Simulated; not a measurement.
**Wannier-function calculation of SnGeSe₂**

The run: Wannier-function calculation of SnGeSe₂ (4 atoms in the cell). Method and program: maximally localised Wannier functions of PBE bands, plane waves, PAW, no spin polarisation.

The structure was built on a prototype by a generator; it need not be a known phase. The geometry comes from this level: r2SCAN. It belongs to a series of runs on one base structure; here: anion s p. Figures and captions count atoms from 1; the log counts them from 0 in places.

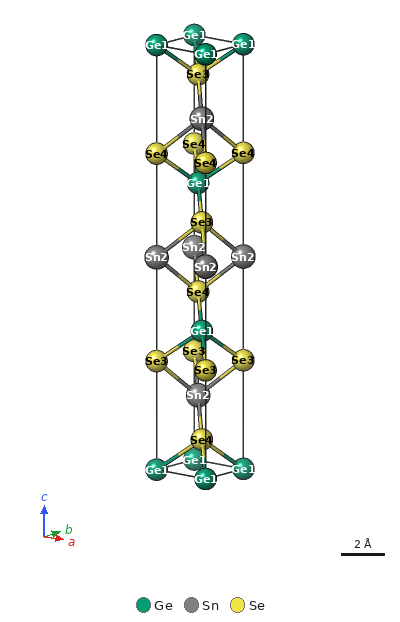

*The structure as given in the input (ball-and-stick view of the cell 3 times as large as that of the calculation, set on its symmetry axes, seen at an oblique angle; atoms are numbered from 1 in the order of the input). An atom can appear more than once, as a periodic image.*

Near neighbours in the periodic cell (some may lie outside the picture): Ge has 6 Se at 2.84 Å; Sn has 6 Se at 2.98 Å; Se has 3 Ge at 2.84 Å and 3 Sn at 2.98 Å.

**Key numbers**

| quantity | value |
| --- | --- |
| outcome | converged |
| space group (tolerance 0.01 Å) | R-3m (166) |
| electrons treated | 60 |
| free energy | −21258.6152 eV |
| total spread of the Wannier functions | 23.331 Å² |
| Fermi energy | 9.586 eV |
| band gap | 0.14 eV |
| hardware | 4 threads of Arm Neoverse V2, 24 GiB of memory available, shared host |
| wall time | 4.9 s (CPU time 18 s) |
| peak memory | 0.6 GiB |

**Input**
```yaml
crystal:
  lattice:
    - [2.0534186149, 1.1855417901, 6.7341196092]
    - [-2.0534186149, 1.1855417901, 6.7341196092]
    - [0.0, -2.3710835802, 6.7341196092]
  atoms:
    - { symbol: Ge, position: [1.0, 0.0, 0.0] }
    - { symbol: Sn, position: [0.5, 0.5, 0.5] }
    - { symbol: Se, position: [0.2556604464, 0.2556604464, 0.2556604464] }
    - { symbol: Se, position: [0.7443395536, 0.7443395536, 0.7443395536] }
kpoints:
  mp_grid: { grid: [6, 6, 6] }
  band_path:
    path:
      - [[0.0, 0.0, 0.0], [0.5, 0.5, 0.5], [0.8126709305199, 0.1873290694801, 0.5]]
      - [[0.5, -0.1873290694801, 0.1873290694801], [0.5, -1.203957231446e-16, -7.667709964958e-17], [0.0, 0.0, 0.0], [0.3436645347401, -0.3436645347401, -1.287670939851e-17]]
      - [[0.6563354652599, 1.381099507668e-17, 0.3436645347401], [0.5, 1.717845125597e-16, 0.5], [0.0, 0.0, 0.0]]
    npoints: 10
hamiltonian:
  xc: pbe
scf:
  occupations: { method: fermi_dirac, width: 0.02 }
  n_extra_bands: 6
output:
  forces: false
  stress: false
  eigenvalues: true
  wannier:
    kmesh: [6, 6, 6]
    projections: [{ species: Se, l: s, shell: 4 }, { species: Se, l: p, shell: 4 }]
    minimise: true
    write_hr: true
    conv_tol: 1.0e-08
    max_iter: 3000
  write_density: true
  write_potential: true
  elf: true
  volumetric_format: npy
```

**File wannier.win**
```
! dft wannier90 interface
! projections by site (counted from 0) and shell: 2 4S, 3 4S, 2 4P, 3 4P
! states of the run's bands (counted from 1): 21-22, combinations of 23-30
! their least projectability: 0.6332
num_bands = 8
num_wann  = 8
num_iter  = 2000
conv_tol = 1e-8
conv_window = 5
guiding_centres = true
write_hr = true

begin unit_cell_cart
Ang
        2.053418614924679       1.1855417900857517             6.7341196092
       -2.053418614924679       1.1855417900857517             6.7341196092
                      0.0      -2.3710835801715033             6.7341196092
end unit_cell_cart

begin atoms_frac
Ge                       1.0                      0.0                      0.0
Sn                       0.5                      0.5                      0.5
Se              0.2556604464             0.2556604464             0.2556604464
Se              0.7443395536             0.7443395536             0.7443395536
end atoms_frac

mp_grid = 6 6 6
```

Launched with:
```bash
dft run input.yaml --threads 4 --pin off --max-ram 3686MiB --backend cpu --events-out ev --progress --plain --runs-dir out
```

**Log**
```
basis.fft_grid_basis auto: the FFT boxes are laid along the combinations [[1, -1, 0], [0, 1, 0], [0, -1, 1]] of the cell's own vectors, 4.107, 7.139 and 4.107 Å long. The dense box has 30×48×30 points. Along the cell's own vectors, as sized, it would have 48×48×48, 2.56 times as many. Of the 12 symmetry operations that the crystal satisfies within crystal.symmetry.tolerance (time reversal apart; of a slab, those that keep its plane) the dense box along the cell's own vectors carries 12, and the one as laid loses 8 of those. basis.fft_grid_basis: typed keeps the cell's own vectors: state it where this run's energies or levels are differenced outside the engine with another run's, or held beside a run that keeps those vectors. Those combinations have planes normal to reciprocal vector 3, as the cell's own vectors have. Each planar average written beside output.write_density, output.write_potential has a row for each plane of the box: 30. The volumetric files lie along those combinations, not along the cell's own vectors: a cube or XSF file states them, and fields.json those of NumPy files.
scf.n_extra_bands = 6 over 30 filled bands (N_el = 60.0): the run solves 36 bands
Engine: dft, aarch64-unknown-linux-gnu
Pseudopotentials: kind: paw
Pseudopotential: Ge, paw, valence charge 14, recommended cutoff 420 eV (normal), Ge.paw
Pseudopotential: Sn, paw, valence charge 14, recommended cutoff 420 eV (normal), Sn.paw
Pseudopotential: Se, paw, valence charge 16, recommended cutoff 420 eV (normal), Se.paw
Functional definition: PBE
  parameter kappa = 0.804
  parameter beta = 0.06672455060314922
  exchange = pbe_x(kappa = kappa, mu = beta*pi^2/3)
  correlation = pbe_c(beta = beta)
Crystal: 4 atoms, lattice volume = 98.362 Å³
Basis set: ecut = 420 eV, 1901 PW (Γ), FFT grids on a1−a2, a2, −a2+a3
Bands: 36, of which v1, the nominal top of the filled ones, is band 30 counted from 1 (29 counted from 0)
Symmetry: 12 space group operations
Space group: R-3m (ITA 166), of the structure as read, at distance tolerance 4.6e-5 Å
k-points: 32 of 216
Non-local potential: Ge, projectors of the file, l = 0: 2, l = 1: 2, l = 2: 3, l = 3: 1
Non-local potential: Sn, projectors of the file, l = 0: 2, l = 1: 2, l = 2: 2, l = 3: 2
Non-local potential: Se, projectors of the file, l = 0: 2, l = 1: 2, l = 2: 3, l = 3: 1
PAW form: soft (Blöchl's): semilocal exchange-correlation on the pseudo side does not see the compensation charge
PAW one-centre angular grid: Ge, 590 points (default); XC on 64 Gauss nodes
PAW one-centre angular grid: Sn, 590 points (default); XC on 64 Gauss nodes
PAW one-centre angular grid: Se, 590 points (default); XC on 64 Gauss nodes
Initial density: superposition of atomic densities (neutral atoms: chi_scale 0, normalization atom), corrected by the library's trained network
Initial wavefunctions: pseudopotential atomic-orbital guess
Functional: x = pbe(κ = 0.804, μ = 0.2195149727645171), c = pbe(β = 0.06672455060314922)
SCF iter   1: F=—  HF=-21258.616554 eV  |F-HF|=—  |Δ(HF+E_count)|=         —  Δρ=8.68e-4  dr2=9.31e-4  ethr=1.77e-3  ⟨swp⟩=7.3  Hψ=4619  notcnv=0
preconditioner: auto → Resta (q_TF=auto, 2.513 Å⁻¹)  ε∞=4.5  [insulator: Δε(μ)=0.343 eV  Ē_g=8.951 eV  σ=0.020 eV  W_gap=1.00  n_scr=28 (ndim 8)  ℏωp=16.7 eV  f_vac=0.011  D(μ)=0.00/eV (n_scr^D=0)  ε∞_Penn≈4.5]
SCF iter   2: F=—  HF=-21258.615147 eV  |F-HF|=—  |Δ(HF+E_count)|=   1.41e-3  Δρ=4.20e-4  dr2=1.67e-4  ethr=1.55e-6  ⟨swp⟩=2.2  Hψ=2484  notcnv=0  defer=28
SCF iter   3: F=—  HF=-21258.615207 eV  |F-HF|=—  |Δ(HF+E_count)|=   5.91e-5  Δρ=2.09e-4  dr2=4.43e-5  ethr=2.78e-7  ⟨swp⟩=2.0  Hψ=2068  notcnv=0  defer=28
SCF iter   4: F=—  HF=-21258.615239 eV  |F-HF|=—  |Δ(HF+E_count)|=   3.27e-5  Δρ=5.72e-5  dr2=3.27e-6  ethr=7.38e-8  ⟨swp⟩=2.0  Hψ=1413  notcnv=0  defer=28
SCF iter   5: F=—  HF=-21258.615241 eV  |F-HF|=—  |Δ(HF+E_count)|=   1.75e-6  Δρ=1.69e-5  dr2=2.53e-7  ethr=5.45e-9  ⟨swp⟩=2.0  Hψ=2068  notcnv=0  defer=28
SCF iter   6: F=-21258.615241 eV  HF=-21258.615241 eV  |F-HF|=3.83e-9  |Δ(HF+E_count)|=   8.97e-8  Δρ=5.23e-6  dr2=2.49e-8  ethr=1.67e-10  ⟨swp⟩=6.6  Hψ=4170  notcnv=0
SCF 1 converged in 6 iterations: F = -21258.615241 eV  dr2 = 2.49e-8
  greatest PAW one-centre occupation: 1.000 electrons in one spin orbital (limit 2), on the Se atom at site 3 (counted from 0), in its partial waves of l = 2
NSCF: frozen V_eff on 73 k-points
NSCF: frozen V_eff on 35 k-points
the Wannier pass solved 35 of the 216 points of its mesh, and has the states at the others by symmetry: states obtained by the crystal's operations at points that were solved too leave a residual of 1.69e-13 eV (read by the count's bands and the next), within 8.33e-6 eV
SCF converged after 6 iterations
Free energy (F): -21258.615241 eV
Harris-Foulkes:  -21258.615241 eV  (|F-HF|=3.83e-9)
Internal energy: -21258.615239 eV  (E = F + TS)
E sigma→0 (E₀):  -21258.615240 eV
Entropy (-TS):   -0.000002 eV (-0.000 meV/atom)
Fermi energy:    9.586180 eV
--- Per-component energies (eV) ---
  E_band       = -978.149054
  E_kinetic    = 530.549187
  E_local      = -7906.931208  (includes V_loc(G=0)·N_el)
  E_nonlocal   = -810.752789
  E_hartree    = 3890.098804
  E_xc         = -667.165561
  E_vxc        = -357.124165  (∫ρ·V_xc dr)
  E_paw        = -9969.540195  (= ΣΔE_a)
  E_vpaw       = -214.091395  (= ΣTr[D̂ρ^β])
  E_aug_tail   = -0.000920  (compensation charges beyond the density's cutoff)
  E_ewald      = -6324.872558
  E_smearing   = -0.000002  (= −TS)
  E_closure    = 0.000000  (closes the sum)
  Σ components = -21258.615241   (vs F -21258.615241, Δ=0.00e0)
--- Band table (eV; the first three rows and the last of 32) ---
  k-point 0: bands = ["-38.4534", "-38.4534", "-38.4534", "-38.4534", "-38.4520", "-38.4519", "-38.4516", "-38.4516", "-38.4515", "-38.4515", "-15.6272", "-15.6272", "-15.6231", "-15.6224", "-15.6224", "-12.3099", "-12.3099", "-12.2965", "-12.2912", "-12.2912", "-4.9670", "-3.7554", "0.6270", "4.0783", "7.1451", "7.1509", "7.1509", "7.4037", "7.4037", "9.4237", "9.7774", "10.4015", "10.4015", "13.6466", "13.6955", "13.6955"]
  k-point 1: bands = ["-38.4535", "-38.4534", "-38.4534", "-38.4534", "-38.4520", "-38.4519", "-38.4516", "-38.4516", "-38.4515", "-38.4515", "-15.6280", "-15.6265", "-15.6229", "-15.6224", "-15.6222", "-12.3125", "-12.3050", "-12.2949", "-12.2931", "-12.2915", "-4.7540", "-3.6596", "0.8857", "3.2105", "5.6994", "6.7845", "6.9887", "7.0940", "8.1683", "8.2507", "10.7789", "11.0954", "11.5048", "12.9183", "13.2901", "13.2973"]
  k-point 2: bands = ["-38.4535", "-38.4534", "-38.4534", "-38.4533", "-38.4519", "-38.4519", "-38.4516", "-38.4515", "-38.4515", "-38.4514", "-15.6297", "-15.6256", "-15.6236", "-15.6214", "-15.6211", "-12.3198", "-12.3004", "-12.2981", "-12.2892", "-12.2862", "-4.1992", "-3.4973", "1.1781", "2.2121", "4.2640", "6.2343", "6.4775", "6.6258", "7.2424", "7.8963", "11.1192", "12.1110", "12.1432", "12.8785", "12.9200", "14.3900"]
  k-point 31: bands = ["-38.4534", "-38.4534", "-38.4534", "-38.4534", "-38.4520", "-38.4519", "-38.4516", "-38.4516", "-38.4515", "-38.4515", "-15.6272", "-15.6272", "-15.6231", "-15.6224", "-15.6224", "-12.3099", "-12.3099", "-12.2964", "-12.2912", "-12.2912", "-4.6088", "-4.3110", "1.9741", "2.4370", "7.2120", "7.2120", "7.2520", "7.2520", "7.9084", "8.7857", "11.3705", "11.3705", "11.3728", "11.6805", "12.0329", "12.0329"]
Wannier search: line search 1 of at most 3000: gauge-dependent spread (as the search counts it) 5.2262447 Å², largest recent change 3.4e-1 Å² and fall left 1.4e-3 Å² against conv_tol 1.0e-8 Å², 0 stops escaped
```

**File rho_z.tsv**
```
# z_ang	rho[e/angstrom^3]
# format = dft-planar-average/11
# lattice	2.053418615	1.185541790	6.734119609
# lattice	-2.053418615	1.185541790	6.734119609
# lattice	0.000000000	-2.371083580	6.734119609
# sites	4
# site	32	2.053418615	1.185541790	6.734119609
# site	50	0.000000000	0.000000000	10.101179414
# site	34	0.000000000	0.000000000	5.164944076
# site	34	0.000000000	0.000000000	15.037414751
0.000000	8.012074e-1
0.237979	7.262390e-1
0.475957	5.690348e-1
0.713936	4.496800e-1
0.951914	4.303579e-1
1.189893	5.111353e-1
1.427871	6.532676e-1
1.665850	7.797372e-1
1.903828	8.103645e-1
2.141807	7.314652e-1
2.379785	6.109382e-1
2.617764	5.285898e-1
2.855742	5.130518e-1
3.093721	5.451826e-1
3.331699	5.873287e-1
3.569678	6.058358e-1
3.807657	5.873287e-1
4.045635	5.451826e-1
4.283614	5.130518e-1
4.521592	5.285898e-1
4.759571	6.109382e-1
4.997549	7.314652e-1
5.235528	8.103645e-1
5.473506	7.797372e-1
5.711485	6.532676e-1
5.949463	5.111353e-1
6.187442	4.303579e-1
6.425420	4.496800e-1
6.663399	5.690348e-1
6.901377	7.262390e-1
```

**File v_z.tsv**
```
# z_ang	v_es[eV]	v_tot[eV]
# format = dft-planar-average/11
# xc	pbe
# density_cutoff_ev	1680
# datasets	Ge=:simpson_from_first_knot:soft	Sn=:simpson_from_first_knot:soft	Se=:simpson_from_first_knot:soft
# lattice	2.053418615	1.185541790	6.734119609
# lattice	-2.053418615	1.185541790	6.734119609
# lattice	0.000000000	-2.371083580	6.734119609
# sites	4
# site	32	2.053418615	1.185541790	6.734119609
# site	50	0.000000000	0.000000000	10.101179414
# site	34	0.000000000	0.000000000	5.164944076
# site	34	0.000000000	0.000000000	15.037414751
0.000000	6.138750e0	-3.457109e0
0.237979	6.092713e0	-3.497634e0
0.475957	6.037542e0	-3.535107e0
0.713936	6.094681e0	-3.453781e0
0.951914	6.261992e0	-3.266871e0
1.189893	6.475691e0	-3.049756e0
1.427871	6.653133e0	-2.896010e0
1.665850	6.715308e0	-2.879112e0
1.903828	6.654147e0	-3.005455e0
2.141807	6.562687e0	-3.201996e0
2.379785	6.587450e0	-3.326346e0
2.617764	6.797922e0	-3.292660e0
2.855742	7.169831e0	-3.111482e0
3.093721	7.631237e0	-2.831959e0
3.331699	8.037210e0	-2.561267e0
3.569678	8.200094e0	-2.449171e0
3.807657	8.037210e0	-2.561267e0
4.045635	7.631237e0	-2.831959e0
4.283614	7.169831e0	-3.111482e0
4.521592	6.797922e0	-3.292660e0
4.759571	6.587450e0	-3.326346e0
4.997549	6.562687e0	-3.201996e0
5.235528	6.654147e0	-3.005455e0
5.473506	6.715308e0	-2.879112e0
5.711485	6.653133e0	-2.896010e0
5.949463	6.475691e0	-3.049756e0
6.187442	6.261992e0	-3.266871e0
6.425420	6.094681e0	-3.453781e0
6.663399	6.037542e0	-3.535107e0
6.901377	6.092713e0	-3.497634e0
```

**File wannier.spreads.toml**
```
omega_i_ang2 = 20.589059178615912
omega_d_ang2 = 0.010558846496487114
omega_od_ang2 = 2.7314464575226993
omega_total_ang2 = 23.3310644826351
least_projectability = 0.6332049765022356
b_vectors_match_mmn = true
n_iter = 39
converged = true
rejected_fitted_steps = 1

[[wannier]]
r = [-0.48379299487306154, 0.2793153667136689, 5.347038687532367]
spread = 2.902920473636385

[[wannier]]
r = [0.48379033946288785, 0.27931885375375765, 5.347040065371275]
spread = 2.9029204775374176

[[wannier]]
r = [0.48379220716614374, -0.27931712048135177, 14.855320694661511]
spread = 2.90292049889419

[[wannier]]
r = [0.00000006790482793960176, 0.5586342608910329, 14.85531921677168]
spread = 2.9029207855674315

[[wannier]]
r = [0.0000017454276074456108, -0.5586340361643629, 5.347039211114148]
spread = 2.9029224213489826

[[wannier]]
r = [-0.4837904807195931, -0.27931726423461395, 14.855318440022193]
spread = 2.902922840512133

[[wannier]]
r = [-0.0000018216050966111844, 0.00000011254322519665806, 15.655843321368472]
spread = 2.956768096960161

[[wannier]]
r = [0.000000912789164438776, -0.000000214275080318745, 4.546515667203306]
spread = 2.956768888173798

[[curvature_check]]
after_line_search = 18
omega_tilde_before_ang2 = 3.1366234312164405
krylov_steps = 41
lowest_ritz_value_ang2 = -1.014805622383855
residual_ang2 = 1.3116407541028339e-17
settled = true
first_negative_step = 3
curvature_along_ang2 = -1.0140184205959664
angle_rad = 0.5292132444762013
omega_tilde_after_ang2 = 2.9832997091990756
outcome = "escaped"

[[curvature_check]]
after_line_search = 39
omega_tilde_before_ang2 = 2.7420053040191865
krylov_steps = 45
lowest_ritz_value_ang2 = 0.25728289778351005
residual_ang2 = 9.62262742017255e-10
settled = true
outcome = "no-negative-curvature"
```

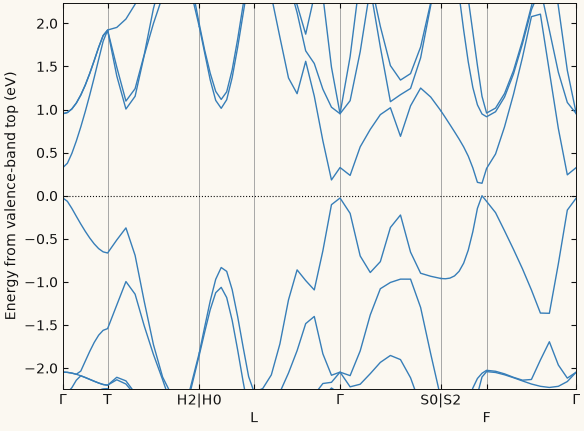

*Band structure along Γ–T–H2|H0–L–Γ–S0|S2–F–Γ, with energies from the valence-band top.*

There is a gap of 0.14 eV on this path, direct, at between S2 and F.

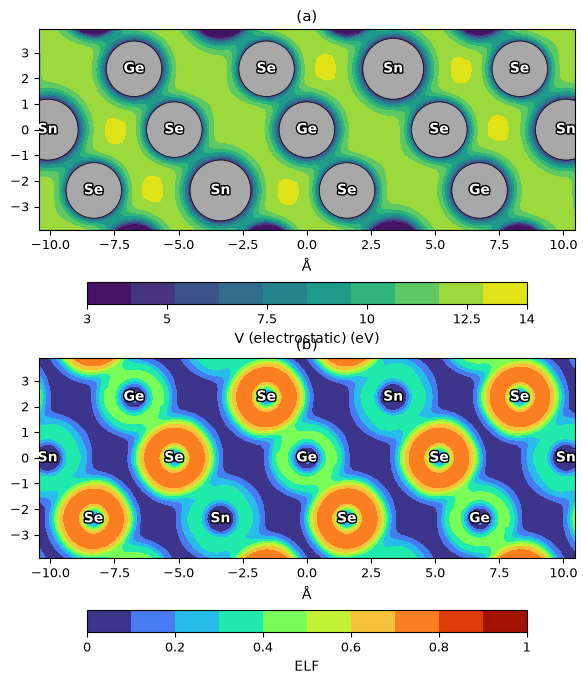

*(a) electrostatic potential energy of an electron; (b) electron localisation function on the (110) plane of the conventional cell. Grey discs, where drawn, cover atomic cores.*

Ge–Se (2.84 Å): the ELF peaks at about 0.80 in the valence shell of Se, 0.8 Å from its nucleus, and drops to about 0.40 between the two atoms. Sn–Se (2.98 Å): the ELF peaks at about 0.80 in the valence shell of Se, 0.8 Å from its nucleus, and drops to about 0.30 between the two atoms. Outside the cores the potential energy rises away from the atoms and is highest about 2.3 Å from the nearest atoms; outside the discs it spans about 10 eV, and its zero is arbitrary. Core electrons are frozen (PAW), so the fields are smoothed inside the atomic spheres.

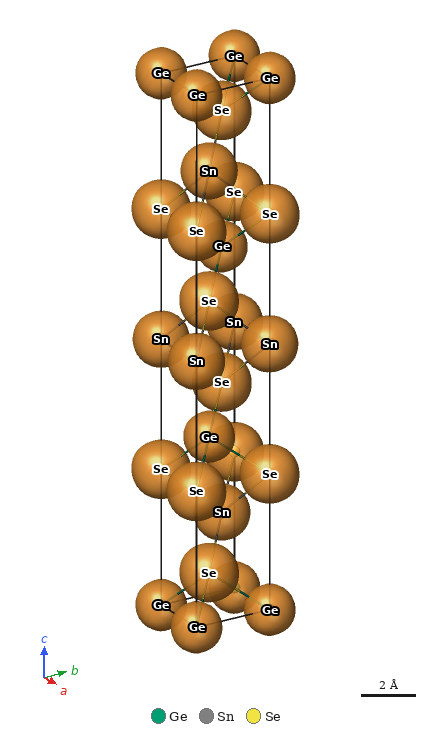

*Isosurface of the valence pseudo-density at 0.4 e/Å³ (orange), seen slightly off an axis. Sticks mark near contacts. The outline is the cell set on symmetry axes.*

At this value the density breaks into separate islands; it holds about 80 % of the electrons treated as valence (semicore included). It is pinched off along the Ge–Se (2.84 Å) and Sn–Se (2.98 Å) contacts. On the grid the lowest density along these lines, outside the cores, is 0.26 e/Å³ (Ge–Se, 2.84 Å) and 0.24 e/Å³ (Sn–Se, 2.98 Å).
